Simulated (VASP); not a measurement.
# RbBr in VASP: how settings move the PBE single point, part 2 of 2

The system is RbBr, a lower-symmetry cell derived from the zincblende prototype, a generated structure that needn't be the ground state.

VASP 6.6.1, plane waves, PAW; reference level PBE. Earlier steps stand in the parts before.

## (5) Variant 3

INCAR

```
ENCUT = 520.000000
SIGMA = 0.020000
EDIFF = 1.00e-07
GGA = PE
PREC = Accurate
IBRION = -1
ISIF = 2
ISMEAR = -1
NBANDS = 15
NELM = 120
NSW = 0
LASPH = .TRUE.
LCHARG = .FALSE.
LWAVE = .FALSE.
LREAL = .FALSE.
ISPIN = 2
MAGMOM = 0.5 0.5
```

KPOINTS

```
KPOINTS created by Atomic Simulation Environment
0
Gamma
6 6 6
0 0 0
```

POSCAR

```
Rb Br
 1.0000000000000000
     0.0000000000000000    3.7727594430000000    4.0420150981000003
     3.7727594430000000    0.0000000000000000    4.0420150981000003
     3.7727594430000000    3.7727594430000000    0.0000000000000000
 Rb  Br
   1   1
Cartesian
  0.0000000000000000  0.0000000000000000  0.0000000000000000
  1.8863797215000000  1.8863797215000000  2.0210075490500001
```

Launch:

```sh
$ mpirun -np 1 vasp_std
```

Printed to the terminal (iteration lines stand in OSZICAR):

```text
POSCAR found type information on POSCAR RbBr
 POSCAR found :  2 types and       2 ions
 LDA part: xc-table for (Slater+PW92), standard interpolation
 POSCAR, INCAR and KPOINTS ok, starting setup
 FFT: planning ... GRIDC
 FFT: planning ... GRID_SOFT
 FFT: planning ... GRID
 WAVECAR not read
 entering main loop
```

OSZICAR:

```text
N       E                     dE             d eps       ncg     rms          rms(c)
DAV:   1     0.939846181064E+02    0.93985E+02   -0.58822E+03  1800   0.833E+02
DAV:   2     0.245615280314E+01   -0.91528E+02   -0.84041E+02  2564   0.156E+02
DAV:   3    -0.596496143693E+01   -0.84211E+01   -0.83800E+01  2402   0.504E+01
DAV:   4    -0.622693990308E+01   -0.26198E+00   -0.26192E+00  2833   0.848E+00
DAV:   5    -0.622882686791E+01   -0.18870E-02   -0.18869E-02  2445   0.776E-01    0.360E+00
DAV:   6    -0.593570773220E+01    0.29312E+00   -0.50583E-01  2311   0.304E+00    0.197E+00
DAV:   7    -0.588732737144E+01    0.48380E-01   -0.21666E-01  1870   0.210E+00    0.124E+00
DAV:   8    -0.591005593990E+01   -0.22729E-01   -0.29121E-02  1975   0.101E+00    0.672E-01
DAV:   9    -0.591914628516E+01   -0.90903E-02   -0.60925E-03  2066   0.561E-01    0.284E-01
DAV:  10    -0.592391444725E+01   -0.47682E-02   -0.27421E-03  1849   0.394E-01    0.129E-01
DAV:  11    -0.592514819429E+01   -0.12337E-02   -0.52420E-04  1961   0.162E-01    0.869E-02
DAV:  12    -0.592572853633E+01   -0.58034E-03   -0.36683E-04  1814   0.136E-01    0.210E-02
DAV:  13    -0.592575939858E+01   -0.30862E-04   -0.42179E-05  2122   0.477E-02    0.791E-03
DAV:  14    -0.592576730756E+01   -0.79090E-05   -0.92456E-06  1954   0.241E-02    0.404E-03
DAV:  15    -0.592577044856E+01   -0.31410E-05   -0.10990E-05  1856   0.260E-02    0.151E-03
DAV:  16    -0.592576943572E+01    0.10128E-05   -0.58803E-06  1814   0.179E-02    0.558E-04
DAV:  17    -0.592576937124E+01    0.64479E-07   -0.26640E-06  1814   0.120E-02    0.318E-04
DAV:  18    -0.592576907578E+01    0.29546E-06   -0.13813E-06  1828   0.852E-03    0.107E-04
DAV:  19    -0.592576897936E+01    0.96420E-07   -0.32844E-07  1838   0.405E-03
   1 F= -.59257690E+01 E0= -.59257690E+01  d E =-.154713E-11  mag=    -0.0000
```

From OUTCAR:

```text
k-points           NKPTS =     30   k-points in BZ     NKDIM =     30   number of bands    NBANDS=     15

   NELECT =      16.0000    total number of electrons

   dimension x,y,z NGX =    42 NGY =   42 NGZ =   40
   dimension x,y,z NGXF=    84 NGYF=   84 NGZF=   80

  energy-cutoff  :      520.00
  volume of cell :      115.07
      direct lattice vectors                 reciprocal lattice vectors
     0.000000000  3.772759443  4.042015098    -0.132528990  0.132528990  0.123700676
     3.772759443  0.000000000  4.042015098     0.132528990 -0.132528990  0.123700676
     3.772759443  3.772759443  0.000000000     0.132528990  0.132528990 -0.123700676

 k-points in reciprocal lattice and weights: KPOINTS created by Atomic Simulation Env
   0.00000000  0.00000000  0.00000000       0.005
   0.16666667  0.00000000  0.00000000       0.037
   0.33333333 -0.00000000  0.00000000       0.037
   0.50000000  0.00000000  0.00000000       0.019
   0.16666667  0.16666667  0.00000000       0.009
   0.33333333  0.16666667  0.00000000       0.037
   0.50000000  0.16666667  0.00000000       0.037
  -0.33333333  0.16666667  0.00000000       0.037
[... 22 more k-points ...]

 E-fermi :  -2.5280

 k-point     1 :       0.0000    0.0000    0.0000
  band No.  band energies     occupation
      1     -27.6439      1.00000
      2     -14.9387      1.00000
      3     -11.7541      1.00000
      4     -11.7541      1.00000
      5     -11.7460      1.00000
      6      -3.1658      1.00000
      7      -3.1399      1.00000
      8      -3.1399      1.00000
      9       1.0166      0.00000
     10       4.8636      0.00000
     11       5.3363      0.00000
     12       5.8316      0.00000
     13       6.1984      0.00000
     14       6.1984      0.00000
     15       6.8953      0.00000

 k-point     2 :       0.1667    0.0000    0.0000
  band No.  band energies     occupation
      1     -27.6434      1.00000
      2     -14.9500      1.00000
      3     -11.7565      1.00000
      4     -11.7548      1.00000
      5     -11.7367      1.00000
      6      -3.2236      1.00000
      7      -3.1462      1.00000
      8      -3.1244      1.00000
      9       1.4114      0.00000
     10       4.6736      0.00000
     11       5.0182      0.00000
     12       5.7079      0.00000
     13       6.2108      0.00000
     14       6.4778      0.00000
     15       6.6358      0.00000

 k-point     3 :       0.3333   -0.0000    0.0000
  band No.  band energies     occupation
      1     -27.6422      1.00000
      2     -14.9721      1.00000
      3     -11.7623      1.00000
      4     -11.7614      1.00000
      5     -11.7133      1.00000
      6      -3.3277      1.00000
      7      -3.1338      1.00000
      8      -3.0942      1.00000
      9       2.3178      0.00000
     10       4.4437      0.00000
     11       4.6427      0.00000
     12       4.8407      0.00000
     13       6.1130      0.00000
     14       6.3319      0.00000
     15       6.4554      0.00000

[... the tables of k-points 4 to 30 left out ...]

  Total        0.1732515      0.1732515      0.1368535      0.0000000      0.0000000      0.0000000
  in kB        2.4123561      2.4123561      1.9055504      0.0000000      0.0000000      0.0000000
  external PRESSURE =       2.2434209 kB  Pullay stress =       0.0000000 kB

 POSITION                                       TOTAL-FORCE (eV/Angst)
 -----------------------------------------------------------------------------------
      0.00000      0.00000      0.00000         0.000000     -0.000000      0.000000
      1.88638      1.88638      2.02101        -0.000000      0.000000     -0.000000
 -----------------------------------------------------------------------------------
    total drift:                                0.000000      0.000000      0.000000

  FREE ENERGIE OF THE ION-ELECTRON SYSTEM (eV)
  ---------------------------------------------------
  free  energy   TOTEN  =        -5.9257689794 eV

  energy  without entropy=       -5.9257689794  energy(sigma->0) =       -5.92576898
```

It took 2.2 min on 1 MPI rank of Intel Xeon Platinum 8488C, shared host; peak memory 0.35 GiB.

Changed: ISPIN = 2, MAGMOM = 0.5 0.5. The run ends normally. Against the reference the energy moves by less than 0.1 meV/atom. The run starts with moments and ends with 0.00 μB a cell: no net moment is left.

## (6) Variant 4

INCAR

```
ENCUT = 520.000000
SIGMA = 0.020000
EDIFF = 1.00e-07
GGA = PE
PREC = Accurate
IBRION = -1
ISIF = 2
ISMEAR = -1
NBANDS = 15
NSW = 0
LASPH = .TRUE.
LCHARG = .FALSE.
LWAVE = .FALSE.
LREAL = .FALSE.
NELM = 97
IMIX = 1
AMIX = 2.0
BMIX = 0.0001
```

KPOINTS

```
KPOINTS created by Atomic Simulation Environment
0
Gamma
6 6 6
0 0 0
```

POSCAR

```
Rb Br
 1.0000000000000000
     0.0000000000000000    3.7727594430000000    4.0420150981000003
     3.7727594430000000    0.0000000000000000    4.0420150981000003
     3.7727594430000000    3.7727594430000000    0.0000000000000000
 Rb  Br
   1   1
Cartesian
  0.0000000000000000  0.0000000000000000  0.0000000000000000
  1.8863797215000000  1.8863797215000000  2.0210075490500001
```

Launch:

```sh
$ mpirun -np 1 vasp_std
```

Printed to the terminal (iteration lines stand in OSZICAR):

```text
POSCAR found type information on POSCAR RbBr
 POSCAR found :  2 types and       2 ions
 LDA part: xc-table for (Slater+PW92), standard interpolation
 POSCAR, INCAR and KPOINTS ok, starting setup
 FFT: planning ... GRIDC
 FFT: planning ... GRID_SOFT
 FFT: planning ... GRID
 WAVECAR not read
 entering main loop
 -----------------------------------------------------------------------------
|                                                                             |
|     EEEEEEE  RRRRRR   RRRRRR   OOOOOOO  RRRRRR      ###     ###     ###     |
|     E        R     R  R     R  O     O  R     R     ###     ###     ###     |
|     E        R     R  R     R  O     O  R     R     ###     ###     ###     |
|     EEEEE    RRRRRR   RRRRRR   O     O  RRRRRR       #       #       #      |
|     E        R   R    R   R    O     O  R   R                               |
|     E        R    R   R    R   O     O  R    R      ###     ###     ###     |
|     EEEEEEE  R     R  R     R  OOOOOOO  R     R     ###     ###     ###     |
|                                                                             |
|     ERROR FEXCP: supplied Exchange-correletion table                        |
|      is too small, maximal index : 3874                                     |
|                                                                             |
|       ---->  I REFUSE TO CONTINUE WITH THIS SICK JOB ... BYE!!! <----       |
|                                                                             |
 -----------------------------------------------------------------------------

1
```

OSZICAR:

```text
N       E                     dE             d eps       ncg     rms          rms(c)
DAV:   1     0.945885013688E+02    0.94589E+02   -0.61168E+03   900   0.867E+02
DAV:   2     0.224006333223E+01   -0.92348E+02   -0.84730E+02  1274   0.156E+02
DAV:   3    -0.606496275035E+01   -0.83050E+01   -0.82678E+01  1187   0.502E+01
DAV:   4    -0.631780258662E+01   -0.25284E+00   -0.25277E+00  1427   0.826E+00
DAV:   5    -0.631960472462E+01   -0.18021E-02   -0.18021E-02  1230   0.734E-01    0.287E+00
DAV:   6    -0.106593972000E+02   -0.43398E+01   -0.25105E+01  1124   0.187E+01    0.949E+00
DAV:   7    -0.548698496915E+02   -0.44210E+02   -0.25302E+02  1278   0.717E+01    0.701E+01
DAV:   8    -0.340275561031E+03   -0.28541E+03   -0.22820E+03  1306   0.166E+02    0.143E+02
DAV:   9    -0.270765369386E+04   -0.23674E+04   -0.21871E+04  1793   0.269E+02    0.520E+02
DAV:  10    -0.996865590508E+04   -0.72610E+04   -0.67136E+04  1792   0.110E+03    0.949E+02
[... 9 lines left out ...]
DAV:  20    -0.290430249837E+06   -0.47182E+05   -0.45260E+05  1800   0.477E+03    0.834E+03
DAV:  21    -0.341165815665E+06   -0.50736E+05   -0.45947E+05  1800   0.501E+03    0.929E+03
DAV:  22    -0.397134596126E+06   -0.55969E+05   -0.53755E+05  1800   0.556E+03    0.103E+04
DAV:  23    -0.456476446814E+06   -0.59342E+05   -0.53770E+05  1800   0.584E+03    0.113E+04
DAV:  24    -0.521061091415E+06   -0.64585E+05   -0.62311E+05  1800   0.639E+03    0.123E+04
DAV:  25    -0.589035435608E+06   -0.67974E+05   -0.61604E+05  1800   0.666E+03    0.133E+04
DAV:  26    -0.662159531181E+06   -0.73124E+05   -0.70486E+05  1800   0.723E+03    0.143E+04
DAV:  27    -0.738706318140E+06   -0.76547E+05   -0.69443E+05  1800   0.755E+03    0.153E+04
DAV:  28    -0.820607263357E+06   -0.81901E+05   -0.78868E+05  1800   0.799E+03    0.162E+04
DAV:  29    -0.905695505591E+06   -0.85088E+05   -0.77165E+05  1800   0.839E+03    0.173E+04
DAV:  30    -0.996232370794E+06   -0.90537E+05   -0.87048E+05  1800   0.886E+03    0.184E+04
```

It took 2.2 min on 1 MPI rank of Intel Xeon Platinum 8488C, shared host; peak memory 0.24 GiB.

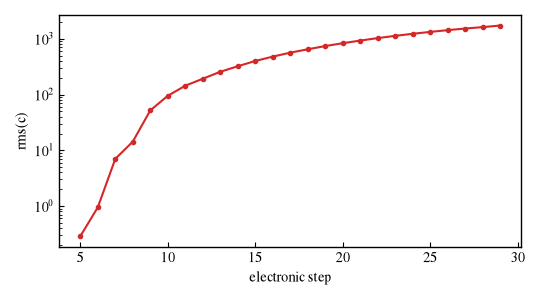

The density residual rms(c) in the last electronic loop.

Changed: IMIX = 1, AMIX = 2, BMIX = 0.0001. VASP stops with an error. Its message: «ERROR FEXCP: supplied Exchange-correletion table is too small, maximal index : 3874 ---->  I REFUSE TO CONTINUE WITH THIS SICK JOB ... BYE!!! <----
»

Linear mixing with AMIX above one overshoots in every step, and BMIX near zero removes the damping of long waves.

Fix: return to the default Pulay mixing.

## (7) Side by side

The summary covers parts 1 to 2.

| run | changed | ending | energy change (meV/atom) | pressure (GPa) | gap on the mesh (eV; negative: overlap) | electronic steps | time | usable |
| --- | --- | --- | --- | --- | --- | --- | --- | --- |
| ref. | – | converged | 0 | 0.2 | 4.05 | 14 | 46 s | yes |
| 1 | GGA = PS, ISYM = 0, NELM = 89, mesh 4×4×4 | converged | – | -0.3 | 4.09 | 15 | 53 s | no |
| 2 | ISMEAR = 0, SIGMA = 0.01, NELECT = 15.5 | converged | – | -1.5 | – | 16 | 58 s | no |
| 3 | ISPIN = 2, MAGMOM = 0.5 0.5 | converged | 0.0 | 0.2 | – | 19 | 2.2 min | yes |
| 4 | IMIX = 1, AMIX = 2, BMIX = 0.0001 | crashed | – | – | – | 30 | 2.2 min | no |

What this shows: Of 4 altered inputs, 1 gave no result, 2 ended normally on a faulty or unsound input, 1 gave usable results.
